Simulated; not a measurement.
# Calculations on C₂H₁₀BN

## 1. Relaxation

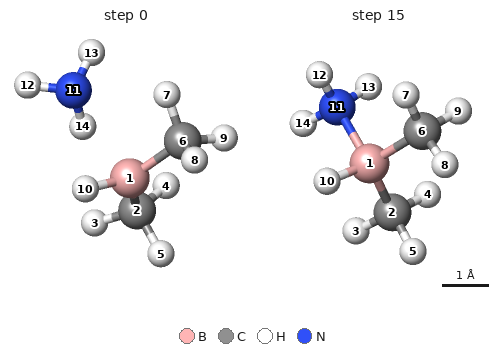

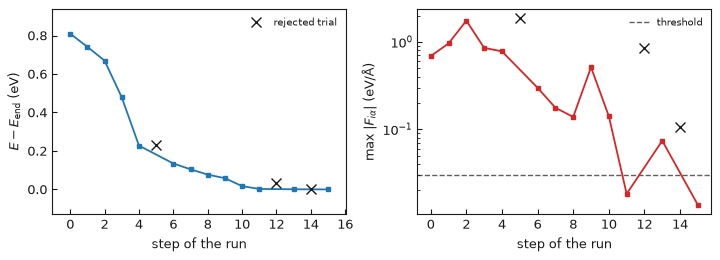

First and last geometry of a relaxation of C₂H₁₀BN, with the history of the run. The picture is a ball-and-stick view, seen from a free direction.

The run was meant to prepare an end point of a later path (reaction) calculation, from a guessed geometry; whether the relaxed structure still is that end point isn't judged here.

All numbers below come from RKS B3LYP-D4/6-31G*. Set-up: no spin polarisation; force threshold 0.03 eV/Å; at most 50 steps.

Q: Read the history and describe the run.

A: It converged. Over 12 accepted moves (15 points after the start) the energy falls by 0.810 eV. Largest force component: 0.69 eV/Å at the start, 0.014 eV/Å at the end. The line search rejected the trial steps at points 5, 12, 14 of the run, counted from 0. The forces were under the threshold at step 11 (counted from 0), but the run went on from there. The atom that moves furthest after the best rigid fit is H12 (1.21 Å). By element the largest moves are H 1.21 Å, B 0.56 Å, N 0.50 Å, C 0.39 Å. Near-neighbour distances that change, for instance: B1–N11 2.740 → 1.691 Å, B1–C6 1.574 → 1.617 Å, B1–C2 1.592 → 1.617 Å, B1–H10 1.203 → 1.220 Å. New bonds form, among them: B1–N11 (2.74 → 1.69 Å). Among the angles between lasting bonds that change: C2–B1–C6 122.1° → 115.4°, C2–B1–H10 118.6° → 113.6°, B1–C6–H7 109.0° → 114.1°.

| step | E − E(0), eV | largest force component, eV/Å | note |
| --- | --- | --- | --- |
| 0 | 0.0000 | 0.6868 |  |
| 1 | -0.0686 | 0.9578 |  |
| 2 | -0.1402 | 1.7469 |  |
| 3 | -0.3315 | 0.8532 |  |
| 4 | -0.5818 | 0.7785 |  |
| 5 | -0.5783 | 1.8686 | rejected |
| 6 | -0.6750 | 0.2983 |  |
| 7 | -0.7051 | 0.1765 |  |
| 8 | -0.7328 | 0.1385 |  |
| 9 | -0.7512 | 0.5129 |  |
| 10 | -0.7925 | 0.1412 |  |
| 11 | -0.8072 | 0.0183 |  |
| 12 | -0.7737 | 0.8561 | rejected |
| 13 | -0.8089 | 0.0741 |  |
| 14 | -0.8087 | 0.1075 | rejected |
| 15 | -0.8096 | 0.0136 |  |

## 2. Relaxation

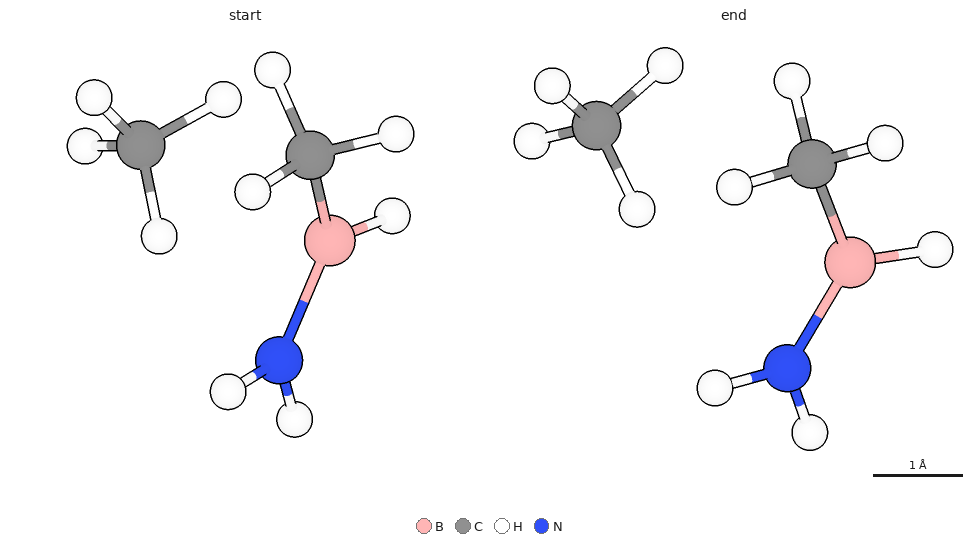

The structure of C$_{2}$H$_{10}$BN before (left) and after (right) a relaxation, at one scale.

A ball-and-stick model, seen from a free direction.

The run was meant to prepare an end point of a later path (reaction) calculation, from a guessed geometry; whether the relaxed structure still is that end point isn't judged here.

Level of theory: RKS B3LYP-D4/6-31G*.

The input:
```yaml
crystal:
  periodic: [false, false, false]
  atoms:
    - { symbol: B, position_ang: [-0.042067, -0.60753, -0.364989] }
    - { symbol: C, position_ang: [-0.025394, 0.060556, 2.373266] }
    - { symbol: H, position_ang: [-0.531116, 0.078277, 3.346377] }
    - { symbol: H, position_ang: [1.05439, 0.168165, 2.530159] }
    - { symbol: H, position_ang: [-0.391387, 0.897102, 1.769727] }
    - { symbol: C, position_ang: [1.436271, -0.122167, -0.60385] }
    - { symbol: H, position_ang: [2.188817, -0.91591, -0.49567] }
    - { symbol: H, position_ang: [1.530236, 0.291404, -1.621293] }
    - { symbol: H, position_ang: [1.709661, 0.696509, 0.077675] }
    - { symbol: H, position_ang: [-0.987647, 0.117294, -0.477359] }
    - { symbol: "N", position_ang: [-0.338945, -2.024628, -0.099751] }
    - { symbol: H, position_ang: [-1.279244, -2.381551, -0.006556] }
    - { symbol: H, position_ang: [0.379267, -2.731706, -0.028649] }
    - { symbol: H, position_ang: [-0.231442, -0.891315, 1.862311] }
basis:
  gaussian: { orbitals: "6-31G*" }
hamiltonian:
  xc: b3lyp
  dispersion: d4
relax:
  f_tol: 0.03
  max_steps: 50
```

Launched with:
```bash
dft run input.yaml --threads 1 --pin off --max-ram 2048MiB --backend cpu --events-out ev --progress --plain --runs-dir out
```

**Summarise the run.**

H10 moves most after the best rigid fit: 0.85 Å. Largest moves by element: H 0.85 Å, B 0.50 Å, C 0.48 Å, N 0.26 Å. Near-neighbour distances that change, for instance: B1–N11 1.472 → 1.400 Å, C2–H14 1.100 → 1.093 Å, B1–H10 1.197 → 1.203 Å. The energy falls by 0.320 eV in 17 accepted moves (18 points after the start). Largest force component: 2.4 eV/Å at the start, 0.023 eV/Å at the end. The line search rejected the trial step at point 17 of the run, counted from 0. The forces were under the threshold at step 7 (counted from 0), but the run went on from there. The run took 50 s on 1 thread of Intel(R) Xeon(R) Platinum 8488C (Sapphire Rapids) (shared host), peak memory 0.18 GiB.

Limits of the set-up: the start holds two separate molecules, 2.3 Å apart at their closest, whose relative position is a soft coordinate.

## 3. Path

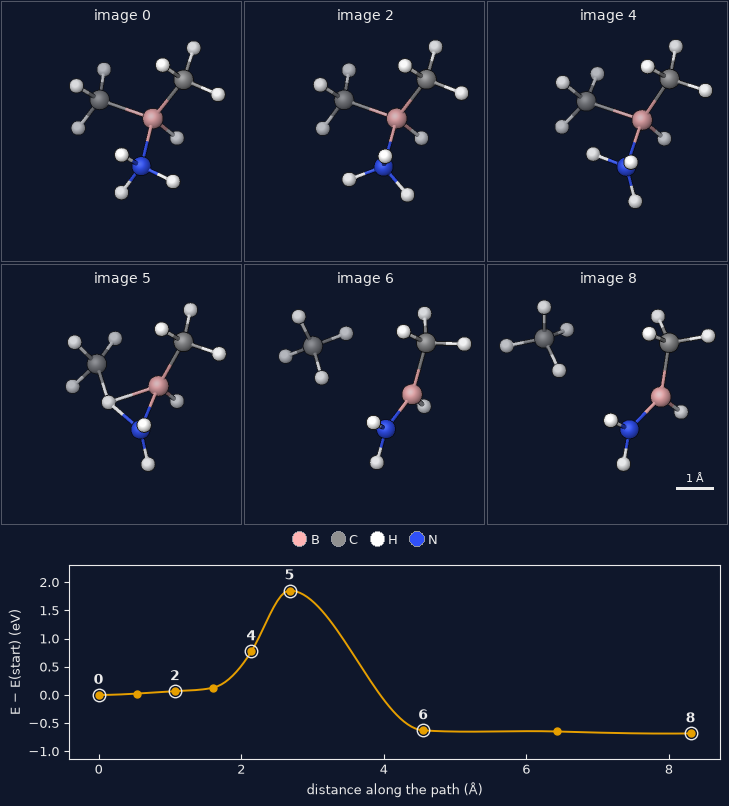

NEB run on C2H10BN. Images are numbered from 0 (start) to 8 (end). Style: ball-and-stick. Shown at a tilt.

The calculation used RKS B3LYP-D4/6-31G*. Run with 7 movable images; climbing image; force threshold 0.03 eV/Å; iteration limit 58; starting path through a guess of the saddle point.

> Read off the barrier and say what moves.

Breaking: B–C (1.62 → 3.79 Å), H–N (1.02 → 2.89 Å). Forming: C–H (2.81 → 1.09 Å). The energy climbs by 1.85 eV to image 5 and then falls by 2.54 eV, so the end point sits at −0.68 eV. The band converged in 32 iterations. The largest component of the band force went from 7 to 0.0075 eV/Å. The climbing image converged on the top of the path. Its vibrational analysis gives one imaginary mode (1531i cm⁻¹), as a transition state must have.

The run took 9.9 min on 1 thread of Intel(R) Xeon(R) Platinum 8488C (Sapphire Rapids), on a shared host, peak memory 0.18 GiB.
